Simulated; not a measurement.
# Geometry relaxation of CH8OSn (part 1 of 2)

The run: geometry relaxation of CH8OSn. Method and program: RKS PBE/def2-SVP.

The input holds or restrains some coordinates. It belongs to a series of runs on one base structure; here: pulled along the bonds that form and break, towards end A. Figures and captions count atoms from 1; the log counts them from 0 in places.

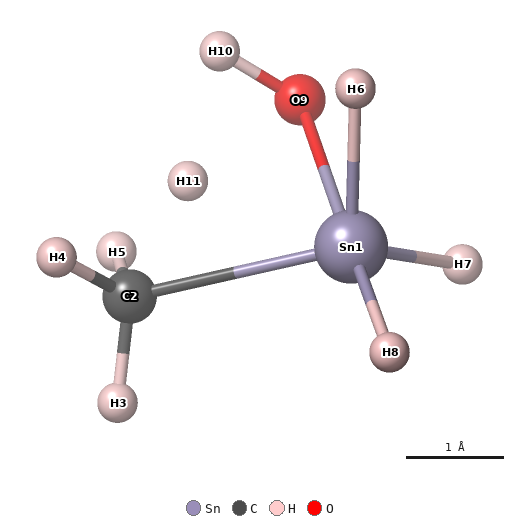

Figure 1. The input geometry (ball-and-stick view, seen at a tilt; atoms are numbered from 1 in the order of the input). Sticks mark near contacts. Bond lengths as drawn: C–H 1.11 Å, C–Sn 2.50 Å, H–O 1.01 Å, H–Sn 1.74 Å and O–Sn 2.26 Å.

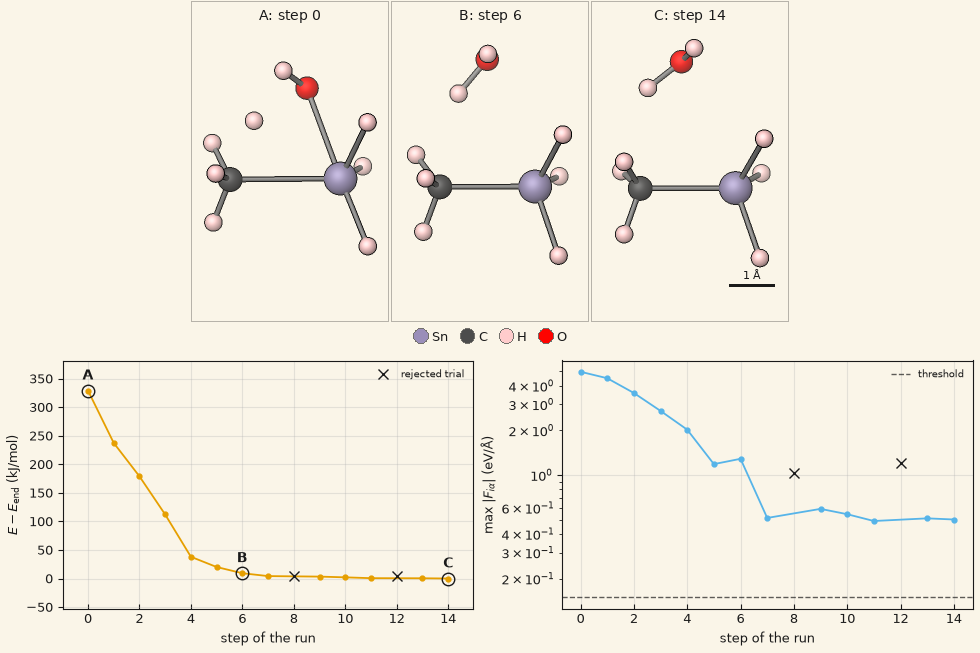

Figure 2. Frames of the restrained relaxation (ball-and-stick view, seen on its broad side) above the curves, on which the letters mark them (the first geometry is step 0 here and step 1 in the log).

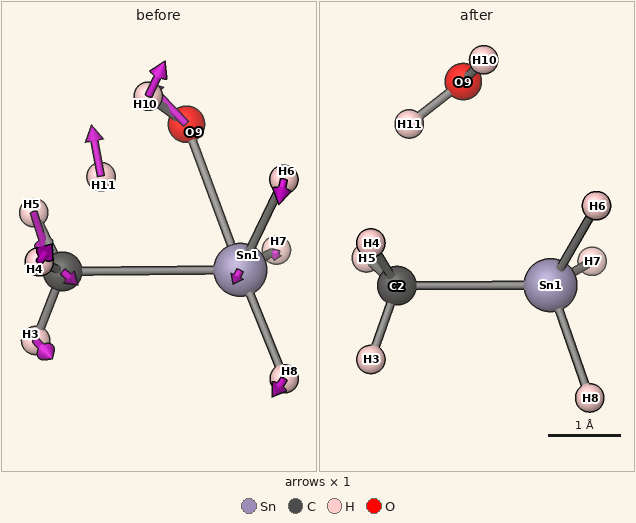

Figure 3. Before (left) and after (right) the restrained relaxation, at one scale (ball-and-stick view, seen on its broad side). The pink arrows give the displacements, at true length. The energy falls by 329.1 kJ/mol in 14 geometry steps. Largest force component: 5 eV/Å at the start, 0.5 eV/Å at the end. The line search rejected the trial steps at points 8, 12 (counted from 0) and went back. The atom that moves furthest after the best rigid fit is O9 (0.83 Å). By element the largest moves are O 0.83 Å, H 0.76 Å, C 0.31 Å, Sn 0.24 Å. Distances before and after: Sn1–O9 2.260 → 3.160 Å, O9–H11 1.435 → 0.990 Å, Sn1–C2 2.500 → 2.160 Å, O9–H10 1.010 → 0.975 Å. New bonds form: O9–H11 (1.43 → 0.99 Å). Bonds break: Sn1–O9 (2.26 → 3.16 Å). Among the angles that change: H6–Sn1–H8 109.5° → 106.9°, C2–Sn1–H7 109.5° → 111.9°. (Atoms are counted from 1 in the order of the input.)

These pictures come from the run below.

### Input
```yaml
crystal:
  periodic: [false, false, false]
  atoms:
    - { symbol: Sn, position_ang: [0.0, 0.0, 0.0] }
    - { symbol: C, position_ang: [0.0, 0.0, 2.5] }
    - { symbol: H, position_ang: [-0.9996, -0.3092, 2.8705] }
    - { symbol: H, position_ang: [0.7676, -0.7111, 2.8705] }
    - { symbol: H, position_ang: [0.232, 1.0203, 2.8705] }
    - { symbol: H, position_ang: [1.6408, 0.0, -0.5794] }
    - { symbol: H, position_ang: [-0.8195, 1.4198, -0.5794] }
    - { symbol: H, position_ang: [-0.8195, -1.4198, -0.5794] }
    - { symbol: O, position_ang: [1.1853, 1.7874, 0.7126] }
    - { symbol: H, position_ang: [1.9622, 1.4737, 1.2766] }
    - { symbol: H, position_ang: [0.7656, 1.1546, 1.9297] }
basis:
  gaussian: { orbitals: def2-SVP }
hamiltonian:
  xc: pbe
relax:
  f_tol: 0.15
  max_steps: 25
  restrain:
    - { distance: [0, 8], at: 3.16, k: 30.0 }
    - { distance: [10, 1], at: 2.31, k: 30.0 }
    - { distance: [0, 1], at: 2.15, k: 30.0 }
    - { distance: [10, 8], at: 1.01, k: 30.0 }
```

Run as:
```bash
dft run input.yaml --threads 2 --pin off --max-ram 3072MiB --backend cpu --events-out ev --progress --plain --runs-dir out
```

### Output
```
The last accepted step is kept in [file] (removed where the run ends without a failure and the disk answers)
Engine: dft, x86_64-unknown-linux-gnu
Functional definition: PBE
  parameter kappa = 0.804
  parameter beta = 0.06672455060314922
  exchange = pbe_x(kappa = kappa, mu = beta*pi^2/3)
  correlation = pbe_c(beta = beta)
1056 factors; their error is unknown
mean field evaluation 1: about -9024.4478 eV, gradient 6.9e1 eV
mean field evaluation 2: about -8964.2913 eV, gradient 1.6e2 eV
mean field evaluation 4: about -9033.8108 eV, gradient 2.0e1 eV
mean field evaluation 8: about -9034.8329 eV, gradient 9.0e-2 eV
mean field evaluation 16: about -9034.8133 eV, gradient 3.0e-5 eV
mean field -9034.81330913 eV, -332.0232650942 hartree, gradient 3.0e-5 eV, S^2 0.000000; 0 other end points of the search recorded, 0 dependent functions left out
the calculation of the forces begins
reference -9034.81334994 eV, -332.0232665939 hartree; 22, 22 occupied and 72, 72 virtual orbitals, 1056 factors
relax step   1: F+E_penalty+E_count = -9034.81330913 eV  Δ(F+E_penalty+E_count) = +0.000e0 eV  max|allowed force component| = 4.977e0 eV/Å  E_restraint = 26.57769662 eV  max|allowed force component, restraints' pulls added| = 2.573e1 eV/Å  Δτ_max = 0.0000 Å  (27 SCF iters, accepted)
  distance Sn 0 - O 8 = 2.2600 Å
  distance H 10 - C 1 = 1.4982 Å
  distance Sn 0 - C 1 = 2.5000 Å
  distance H 10 - O 8 = 1.4345 Å
these checks for a lower state are left out or cut short: starts, cluster_reference, orbital_swaps, neighbouring_geometries, increment
1056 factors; their error is unknown
mean field -9035.76323051 eV, -332.0581740609 hartree, gradient 1.0e-5 eV, S^2 0.000000; 0 other end points of the search recorded, 0 dependent functions left out
[... from here on the field's lines of each further geometry are left out, up to the last ...]
relax step   2: F+E_penalty+E_count = -9035.76323051 eV  Δ(F+E_penalty+E_count) = -9.499e-1 eV  max|allowed force component| = 4.502e0 eV/Å  E_restraint = 12.09761936 eV  max|allowed force component, restraints' pulls added| = 1.882e1 eV/Å  Δτ_max = 0.1949 Å  (36 SCF iters, accepted)
relax step   3: F+E_penalty+E_count = -9036.36982377 eV  Δ(F+E_penalty+E_count) = -6.066e-1 eV  max|allowed force component| = 3.579e0 eV/Å  E_restraint = 4.24103595 eV  max|allowed force component, restraints' pulls added| = 9.712e0 eV/Å  Δτ_max = 0.1947 Å  (35 SCF iters, accepted)
relax step   4: F+E_penalty+E_count = -9037.06239196 eV  Δ(F+E_penalty+E_count) = -6.926e-1 eV  max|allowed force component| = 2.710e0 eV/Å  E_restraint = 0.82913123 eV  max|allowed force component, restraints' pulls added| = 4.090e0 eV/Å  Δτ_max = 0.1947 Å  (33 SCF iters, accepted)
relax step   5: F+E_penalty+E_count = -9037.82981936 eV  Δ(F+E_penalty+E_count) = -7.674e-1 eV  max|allowed force component| = 2.025e0 eV/Å  E_restraint = 0.03561737 eV  max|allowed force component, restraints' pulls added| = 1.326e0 eV/Å  Δτ_max = 0.1947 Å  (33 SCF iters, accepted)
relax step   6: F+E_penalty+E_count = -9038.01549372 eV  Δ(F+E_penalty+E_count) = -1.857e-1 eV  max|allowed force component| = 1.186e0 eV/Å  E_restraint = 0.00824651 eV  max|allowed force component, restraints' pulls added| = 8.947e-1 eV/Å  Δτ_max = 0.2000 Å  (26 SCF iters, accepted)
relax step   7: F+E_penalty+E_count = -9038.12825241 eV  Δ(F+E_penalty+E_count) = -1.128e-1 eV  max|allowed force component| = 1.288e0 eV/Å  E_restraint = 0.00316601 eV  max|allowed force component, restraints' pulls added| = 1.342e0 eV/Å  Δτ_max = 0.1912 Å  (26 SCF iters, accepted)
relax step   8: F+E_penalty+E_count = -9038.18019798 eV  Δ(F+E_penalty+E_count) = -5.195e-2 eV  max|allowed force component| = 5.143e-1 eV/Å  E_restraint = 0.00777073 eV  max|allowed force component, restraints' pulls added| = 1.232e-1 eV/Å  Δτ_max = 0.1176 Å  (27 SCF iters, accepted)
relax step   9: F+E_penalty+E_count = -9038.17858211 eV  Δ(F+E_penalty+E_count) = +1.616e-3 eV  max|allowed force component| = 1.031e0 eV/Å  E_restraint = 0.01075794 eV  max|allowed force component, restraints' pulls added| = 1.038e0 eV/Å  Δτ_max = 0.1951 Å  (27 SCF iters, rejected (line search))
relax step  10: F+E_penalty+E_count = -9038.18965629 eV  Δ(F+E_penalty+E_count) = -9.458e-3 eV  max|allowed force component| = 5.921e-1 eV/Å  E_restraint = 0.00547822 eV  max|allowed force component, restraints' pulls added| = 3.851e-1 eV/Å  Δτ_max = 0.0957 Å  (27 SCF iters, accepted)
relax step  11: F+E_penalty+E_count = -9038.20292825 eV  Δ(F+E_penalty+E_count) = -1.327e-2 eV  max|allowed force component| = 5.451e-1 eV/Å  E_restraint = 0.00715147 eV  max|allowed force component, restraints' pulls added| = 2.566e-1 eV/Å  Δτ_max = 0.0978 Å  (26 SCF iters, accepted)
relax step  12: F+E_penalty+E_count = -9038.21812504 eV  Δ(F+E_penalty+E_count) = -1.520e-2 eV  max|allowed force component| = 4.904e-1 eV/Å  E_restraint = 0.00766974 eV  max|allowed force component, restraints' pulls added| = 6.319e-2 eV/Å  Δτ_max = 0.1500 Å  (26 SCF iters, accepted)
relax step  13: F+E_penalty+E_count = -9038.18166156 eV  Δ(F+E_penalty+E_count) = +3.646e-2 eV  max|allowed force component| = 1.204e0 eV/Å  E_restraint = 0.00646065 eV  max|allowed force component, restraints' pulls added| = 1.183e0 eV/Å  Δτ_max = 0.1953 Å  (26 SCF iters, rejected (line search))
relax step  14: F+E_penalty+E_count = -9038.21995573 eV  Δ(F+E_penalty+E_count) = -1.831e-3 eV  max|allowed force component| = 5.111e-1 eV/Å  E_restraint = 0.00759549 eV  max|allowed force component, restraints' pulls added| = 3.299e-1 eV/Å  Δτ_max = 0.0959 Å  (27 SCF iters, accepted)
the calculation of the forces begins
reference -9038.22419461 eV, -332.1486128235 hartree; 22, 22 occupied and 72, 72 virtual orbitals, 1056 factors
relax step  15: F+E_penalty+E_count = -9038.22415377 eV  Δ(F+E_penalty+E_count) = -4.198e-3 eV  max|allowed force component| = 5.021e-1 eV/Å  E_restraint = 0.00792175 eV  max|allowed force component, restraints' pulls added| = 2.751e-2 eV/Å  Δτ_max = 0.0606 Å  (26 SCF iters, accepted)
  distance Sn 0 - O 8 = 3.1600 Å
  distance H 10 - C 1 = 2.3145 Å
  distance Sn 0 - C 1 = 2.1603 Å
  distance H 10 - O 8 = 0.9899 Å
1056 factors; their error is unknown
mean field evaluation 128: about -9038.2436 eV, gradient 1.1e-1 eV
mean field -9038.22415377 eV, -332.1486113226 hartree, gradient 1.5e-5 eV, S^2 0.000000; 1 other end points of the search recorded, 0 dependent functions left out
the calculation of the forces begins
reference -9038.22419461 eV, -332.1486128235 hartree; 22, 22 occupied and 72, 72 virtual orbitals, 1056 factors
Total energy: -9038.22419461 eV, -332.1486128235 hartree
Atom 0 at    -0.174699    -0.141288     0.118536 Å, force     0.013053     0.002884    -0.304162 eV/Å
Atom 1 at    -0.168110    -0.096969     2.278345 Å, force    -0.085072    -0.105024     0.310707 eV/Å
Atom 2 at    -0.875441    -0.854279     2.668708 Å, force     0.012078     0.002500     0.013592 eV/Å
Atom 3 at     0.838162    -0.339288     2.674440 Å, force    -0.008090     0.001975     0.005157 eV/Å
Atom 4 at    -0.491968     0.893905     2.652509 Å, force    -0.006098     0.003695    -0.000925 eV/Å
Atom 5 at     1.435599    -0.323022    -0.490195 Å, force    -0.005210    -0.010598    -0.013492 eV/Å
Atom 6 at    -0.938776     1.249698    -0.550047 Å, force    -0.002728    -0.000798    -0.007434 eV/Å
Atom 7 at    -1.066398    -1.550058    -0.378250 Å, force    -0.001051     0.002388     0.001974 eV/Å
Atom 8 at     1.622871     2.192612     1.261855 Å, force    -0.212185    -0.296068     0.502061 eV/Å
Atom 9 at     2.432668     1.708558     1.013867 Å, force     0.023592    -0.011281    -0.014245 eV/Å
Atom 10 at     1.300992     1.675830     2.042431 Å, force     0.271713     0.410326    -0.493232 eV/Å
Dipole moment:     0.186696    -0.195959     0.329303 e Å
```

### Trajectory as extended XYZ (Å, eV, eV/Å), 15 frames, from step=1 to step=15
```
11
Properties=species:S:1:pos:R:3:forces:R:3 step=1 energy=-9034.81331
Sn    0.0000    0.0000    0.0000    0.3576   0.3596   0.1142
C     0.0000    0.0000    2.5000    0.1791  -1.5136  -1.4148
H    -0.9996   -0.3092    2.8705    0.0155   0.4721  -0.0220
H     0.7676   -0.7111    2.8705   -0.0365   0.1957   0.0108
H     0.2320    1.0203    2.8705   -0.5261   0.4362   1.5691
H     1.6408    0.0000   -0.5794   -0.1072  -0.9757  -0.4219
H    -0.8195    1.4198   -0.5794   -0.4272  -0.3690  -0.0542
H    -0.8195   -1.4198   -0.5794   -0.2160  -0.3386   0.3178
O     1.1853    1.7874    0.7126    0.8584  -0.2186   4.9767
H     1.9622    1.4737    1.2766    0.3795   0.6129  -1.6809
H     0.7656    1.1546    1.9297   -0.4771   1.3390  -3.3948
11
Properties=species:S:1:pos:R:3:forces:R:3 step=2 energy=-9035.76323
Sn   -0.0767   -0.1165    0.0313    1.5838   2.5447   0.6779
C    -0.0466   -0.0802    2.4622    1.4757   1.2180  -1.0216
H    -1.0129   -0.3137    2.8759   -0.9160  -0.2797   0.4081
H     0.7648   -0.7155    2.8708   -0.2123  -0.2546  -0.0915
H     0.2215    0.9979    2.8679   -0.7634  -1.3263  -0.1174
H     1.6340   -0.0105   -0.5815   -0.9010  -0.7522   0.1463
H    -0.8222    1.4116   -0.5782   -0.0588  -0.9723   0.2870
H    -0.8259   -1.4304   -0.5787   -0.8799  -1.5070  -0.3559
O     1.2467    1.9093    0.8297   -1.0088  -1.5589   4.5024
H     1.9904    1.4713    1.2776    2.1621   0.3020  -1.1267
H     0.8419    1.2925    1.8150   -0.4812   2.5864  -3.3087
```

Time and hardware: the PBE/def2-SVP relaxation behind this (11 atoms in its input) took 14 s of wall time on 2 threads of Intel Xeon 6975P-C (Granite Rapids), with a peak memory of 0.14 GiB. The host was shared, so the time is rough. The program was a development build.
